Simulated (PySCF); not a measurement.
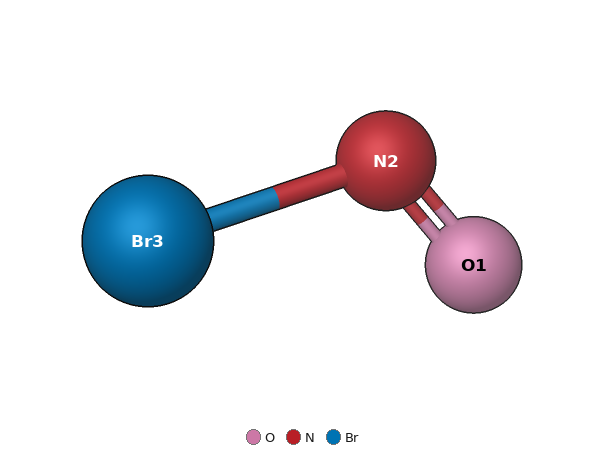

The atoms are numbered. The computed structure is the end point of a PBE0-D3(BJ)/def2-SVP optimisation. No frequency run is at hand to confirm it as a minimum.

Question: How are the neighbours of atom 2 arranged?

Answer: N2 has 2 neighbours (O1 at 1.13, Br3 at 2.13 Å); the arrangement is bent.

The PBE0-D3(BJ)/def2-SVP geometry optimisation behind this (3 atoms in its input) needed 7 s on one thread of Arm Neoverse V1, with a peak memory of 0.28 GiB. The host was shared, so the time is rough.
